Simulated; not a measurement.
In3GaAs4: single-point calculation

In3GaAs4 (P-4m2, 8 atoms in the cell), computed with DFT, PBE, plane waves, PAW.

The structure was made by a generator, so it may or may not be a known phase. The run did not end well. Figures and captions count atoms from 1; the log counts them from 0 in places.

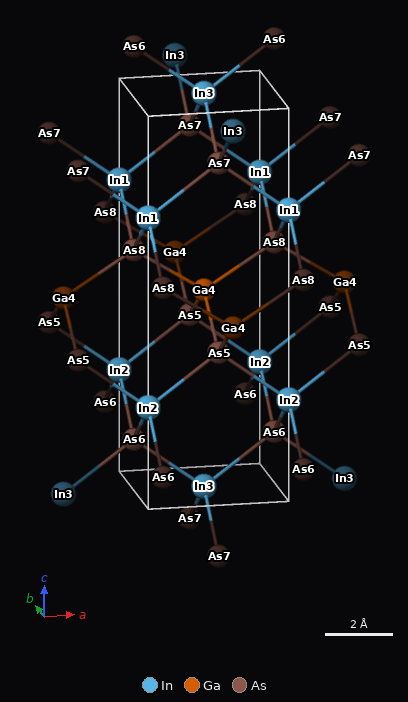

Fig. 1: The structure as given in the input (ball-and-stick view of the cell of the calculation, seen slightly off an axis; neighbours outside the cell are drawn fainter; atoms are numbered from 1 in the order of the input). Near neighbours in the crystal (not all of them lie inside the picture): In has 4 As at 2.66 to 2.67 Å; Ga has 4 As at 2.54 Å; As has 2 Ga at 2.54 Å and 2 In at 2.67 Å; As has 4 In at 2.66 Å.

The input
```yaml
crystal:
  lattice:
    - [4.2903589621, 0.0, 0.0]
    - [0.0, 4.2903589621, 0.0]
    - [0.0, 0.0, 12.2022171342]
  atoms:
    - { symbol: In, position: [0.0, 0.0, 0.7413304446] }
    - { symbol: In, position: [0.0, 0.0, 0.2586695554] }
    - { symbol: In, position: [0.5, 0.5, 0.0] }
    - { symbol: Ga, position: [0.5, 0.5, 0.5] }
    - { symbol: As, position: [0.5, 0.0, 0.3886861253] }
    - { symbol: As, position: [0.0, 0.5, 0.1293791181] }
    - { symbol: As, position: [0.5, 0.0, 0.8706208819] }
    - { symbol: As, position: [0.0, 0.5, 0.6113138747] }
basis:
  ecutwfc: 420
kpoints:
  mp_grid: { grid: [10, 10, 4] }
hamiltonian:
  xc: pbe
scf:
  occupations: { method: gaussian, width: 0.1 }
  mixing: { algorithm: broyden, beta: 0.95, ndim: 1, preconditioner: none }
  max_iter: 60
output:
  forces: true
  eigenvalues: true
  stress: true
```

Launched with:
```bash
dft run input.yaml --threads 1 --pin off --max-ram 2560MiB --backend cpu --events-out ev --progress --plain --runs-dir out
```

The program's output
```
Engine: dft, aarch64-unknown-linux-gnu
Pseudopotentials: kind: paw
Pseudopotential: In, paw, valence charge 13, recommended cutoff 420 eV (normal), In.paw
Pseudopotential: Ga, paw, valence charge 13, recommended cutoff 420 eV (normal), Ga.paw
Pseudopotential: As, paw, valence charge 15, recommended cutoff 420 eV (normal), As.paw
Functional definition: PBE
  parameter kappa = 0.804
  parameter beta = 0.06672455060314922
  exchange = pbe_x(kappa = kappa, mu = beta*pi^2/3)
  correlation = pbe_c(beta = beta)
Crystal: 8 atoms, lattice volume = 224.608 Å³
Basis set: ecut = 420 eV, 4361 PW (Γ), exchange–correlation on 60×60×180 points (8 copies of the dense FFT grid, shifted against one another)
Bands: 68, of which v1, the nominal top of the filled ones, is band 56 counted from 1 (55 counted from 0)
Symmetry: 8 space group operations
Space group: P-4m2 (ITA 115), of the structure as read, at distance tolerance 6.1e-5 Å
k-points: 63 of 400 (time reversal used)
Non-local potential: In, projectors of the file, l = 0: 2, l = 1: 2, l = 2: 2, l = 3: 2
Non-local potential: Ga, projectors of the file, l = 0: 2, l = 1: 2, l = 2: 3, l = 3: 1
Non-local potential: As, projectors of the file, l = 0: 2, l = 1: 2, l = 2: 3, l = 3: 1
PAW form: soft (Blöchl's): semilocal exchange-correlation on the pseudo side does not see the compensation charge
PAW one-centre angular grid: In, 590 points (default); XC on 64 Gauss nodes
PAW one-centre angular grid: Ga, 590 points (default); XC on 64 Gauss nodes
PAW one-centre angular grid: As, 590 points (default); XC on 64 Gauss nodes
Initial density: superposition of atomic densities (neutral atoms: chi_scale 0, normalization atom), corrected by the library's trained network
Initial wavefunctions: pseudopotential atomic-orbital guess
Functional: x = pbe(κ = 0.804, μ = 0.2195149727645171), c = pbe(β = 0.06672455060314922)
SCF iter   1: F=—  HF=-40003.157816 eV  |F-HF|=—  |Δ(HF+E_count)|=         —  Δρ=2.27e-3  dr2=2.78e-2  ethr=1.77e-3  ⟨swp⟩=6.2  Hψ=15808  notcnv=0  defer=12
SCF iter   2: F=—  HF=-40003.170659 eV  |F-HF|=—  |Δ(HF+E_count)|=   1.28e-2  Δρ=3.12e-3  dr2=1.09e-1  ethr=2.48e-5  ⟨swp⟩=2.0  Hψ=7604  notcnv=0  defer=397  κ⁻¹=1.0e0(r=1)
SCF iter   3: F=—  HF=-40003.157766 eV  |F-HF|=—  |Δ(HF+E_count)|=   1.29e-2  Δρ=1.64e-3  dr2=7.69e-2  ethr=2.48e-5  ⟨swp⟩=2.0  Hψ=6198  notcnv=0  defer=397  κ⁻¹=1.0e0(r=1)
SCF iter   4: F=—  HF=-40003.160391 eV  |F-HF|=—  |Δ(HF+E_count)|=   2.62e-3  Δρ=2.42e-3  dr2=5.56e-2  ethr=2.48e-5  ⟨swp⟩=2.0  Hψ=7267  notcnv=0  defer=48  κ⁻¹=1.0e0(r=1)
automatic band count: iteration 4 solves 66 bands in place of 68: the levels show a gap, and the empty bands left out lie too high to hold charge; the band table lists the bands solved (type scf.n_extra_bands for more)
SCF iter   5: F=—  HF=-40003.154813 eV  |F-HF|=—  |Δ(HF+E_count)|=   5.58e-3  Δρ=1.64e-3  dr2=3.84e-2  ethr=2.48e-5  ⟨swp⟩=2.0  Hψ=7265  notcnv=0  defer=33  κ⁻¹=1.0e0(r=1)
automatic band count: iteration 5 solves 65 bands in place of 66: the levels show a gap, and the empty bands left out lie too high to hold charge; the band table lists the bands solved (type scf.n_extra_bands for more)
SCF iter   6: F=—  HF=-40003.264590 eV  |F-HF|=—  |Δ(HF+E_count)|=   1.10e-1  Δρ=4.71e-3  dr2=8.35e-1  ethr=2.48e-5  ⟨swp⟩=3.2  Hψ=7734  notcnv=0  defer=36  κ⁻¹=1.0e0(r=1)
SCF iter   7: F=—  HF=-40003.155644 eV  |F-HF|=—  |Δ(HF+E_count)|=   1.09e-1  Δρ=1.89e-3  dr2=2.91e-2  ethr=2.48e-5  ⟨swp⟩=2.8  Hψ=8061  notcnv=0  defer=25  κ⁻¹=1.0e0(r=1)
SCF iter   8: F=—  HF=-40003.171826 eV  |F-HF|=—  |Δ(HF+E_count)|=   1.62e-2  Δρ=2.97e-3  dr2=8.35e-2  ethr=2.48e-5  ⟨swp⟩=2.8  Hψ=8012  notcnv=0  defer=25  κ⁻¹=1.0e0(r=1)
SCF iter   9: F=—  HF=-40003.172264 eV  |F-HF|=—  |Δ(HF+E_count)|=   4.38e-4  Δρ=2.24e-3  dr2=1.81e-1  ethr=2.48e-5  ⟨swp⟩=2.4  Hψ=7245  notcnv=0  defer=33  κ⁻¹=1.0e0(r=1)
SCF iter  10: F=—  HF=-40003.223842 eV  |F-HF|=—  |Δ(HF+E_count)|=   5.16e-2  Δρ=4.45e-3  dr2=4.14e-1  ethr=2.48e-5  ⟨swp⟩=3.0  Hψ=8264  notcnv=0  defer=209  κ⁻¹=1.0e0(r=1)
SCF iter  11: F=—  HF=-40003.181967 eV  |F-HF|=—  |Δ(HF+E_count)|=   4.19e-2  Δρ=3.06e-3  dr2=1.60e-1  ethr=2.48e-5  ⟨swp⟩=3.0  Hψ=8637  notcnv=0  defer=213  κ⁻¹=1.0e0(r=1)
SCF iter  12: F=—  HF=-40003.653418 eV  |F-HF|=—  |Δ(HF+E_count)|=   4.71e-1  Δρ=1.00e-2  dr2=3.59e0  ethr=2.48e-5  ⟨swp⟩=3.7  Hψ=9794  notcnv=0  defer=211  κ⁻¹=1.0e0(r=1)
SCF iter  13: F=—  HF=-40003.214585 eV  |F-HF|=—  |Δ(HF+E_count)|=   4.39e-1  Δρ=4.18e-3  dr2=3.05e-1  ethr=2.48e-5  ⟨swp⟩=3.3  Hψ=10163  notcnv=0  defer=211  κ⁻¹=1.0e0(r=1)
SCF iter  14: F=—  HF=-40003.374079 eV  |F-HF|=—  |Δ(HF+E_count)|=   1.59e-1  Δρ=7.92e-3  dr2=8.17e-1  ethr=2.48e-5  ⟨swp⟩=3.3  Hψ=9218  notcnv=0  defer=209  κ⁻¹=1.0e0(r=1)
SCF iter  15: F=—  HF=-40003.433387 eV  |F-HF|=—  |Δ(HF+E_count)|=   5.93e-2  Δρ=7.40e-3  dr2=2.04e0  ethr=2.48e-5  ⟨swp⟩=3.4  Hψ=9448  notcnv=0  defer=212  κ⁻¹=1.0e0(r=1)
SCF iter  16: F=—  HF=-40004.257985 eV  |F-HF|=—  |Δ(HF+E_count)|=   8.25e-1  Δρ=1.58e-2  dr2=6.82e0  ethr=2.48e-5  ⟨swp⟩=4.1  Hψ=11966  notcnv=0  defer=238  κ⁻¹=1.0e0(r=1)
SCF iter  17: F=—  HF=-40003.612085 eV  |F-HF|=—  |Δ(HF+E_count)|=   6.46e-1  Δρ=1.09e-2  dr2=1.98e0  ethr=2.48e-5  ⟨swp⟩=9.0  Hψ=16801  notcnv=0  defer=150  κ⁻¹=1.0e0(r=1)
automatic band count: iteration 17 solves 68 bands in place of 65: the levels no longer show a gap clear of their residuals, so the SCF keeps every band
SCF iter  18: F=—  HF=-40010.112230 eV  |F-HF|=—  |Δ(HF+E_count)|=    6.50e0  Δρ=4.39e-2  dr2=7.75e1  ethr=2.48e-5  ⟨swp⟩=5.0  Hψ=14830  notcnv=0  defer=359  κ⁻¹=1.0e0(r=1)
SCF iter  19: F=—  HF=-40004.392797 eV  |F-HF|=—  |Δ(HF+E_count)|=    5.72e0  Δρ=1.74e-2  dr2=6.07e0  ethr=2.48e-5  ⟨swp⟩=4.9  Hψ=14820  notcnv=0  defer=271  κ⁻¹=1.0e0(r=1)
SCF iter  20: F=—  HF=-40007.374991 eV  |F-HF|=—  |Δ(HF+E_count)|=    2.98e0  Δρ=3.38e-2  dr2=1.51e1  ethr=2.48e-5  ⟨swp⟩=4.6  Hψ=15067  notcnv=0  defer=387  κ⁻¹=1.0e0(r=1)
SCF iter  21: F=—  HF=-40011.556268 eV  |F-HF|=—  |Δ(HF+E_count)|=    4.18e0  Δρ=5.01e-2  dr2=1.12e2  ethr=2.48e-5  ⟨swp⟩=5.4  Hψ=16339  notcnv=0  defer=356  κ⁻¹=1.0e0(r=1)
SCF iter  22: F=—  HF=-40028.673691 eV  |F-HF|=—  |Δ(HF+E_count)|=    1.71e1  Δρ=8.42e-2  dr2=1.99e2  ethr=2.48e-5  ⟨swp⟩=6.2  Hψ=16707  notcnv=0  defer=266  κ⁻¹=1.0e0(r=1)
SCF iter  23: F=—  HF=-40026.930147 eV  |F-HF|=—  |Δ(HF+E_count)|=    1.74e0  Δρ=8.33e-2  dr2=1.49e2  ethr=2.48e-5  ⟨swp⟩=6.5  Hψ=16910  notcnv=0  defer=311  κ⁻¹=1.0e0(r=1)
SCF iter  24: F=—  HF=-40976.973486 eV  |F-HF|=—  |Δ(HF+E_count)|=    9.50e2  Δρ=8.89e-1  dr2=8.84e3  ethr=2.48e-5  ⟨swp⟩=36.5  Hψ=108439  notcnv=0  defer=566  κ⁻¹=1.0e0(r=1)
```

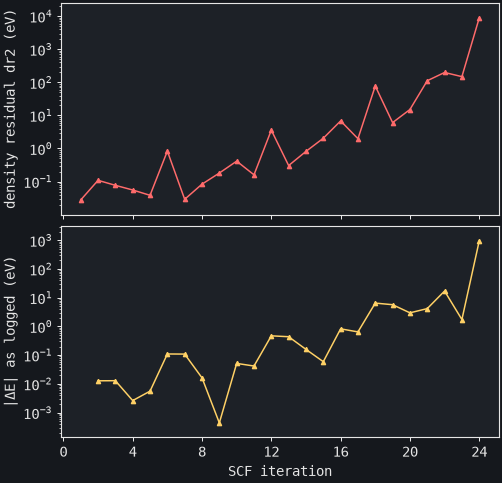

Fig. 2: Convergence of the self-consistent field: density residual dr2 and size of the energy change against the SCF iteration. The run ended after 24 iterations.

What the run reported

```json
{"quantity": "outcome", "value": "stopped at the time limit"}
{"quantity": "space group (tolerance 0.01 Å)", "value": "P-4m2 (115)"}
{"quantity": "hardware", "value": "1 thread of Arm Neoverse V1, 24 GiB of memory available, shared host"}
{"quantity": "wall time", "value": "6.7 min"}
{"quantity": "peak memory", "value": "0.84 GiB"}
```

What went wrong

This input holds a deliberate fault: mixing far too strong (`scf.mixing`). Undamped mixing lets the charge slosh. The run was cut off by its time limit, so the output is incomplete.
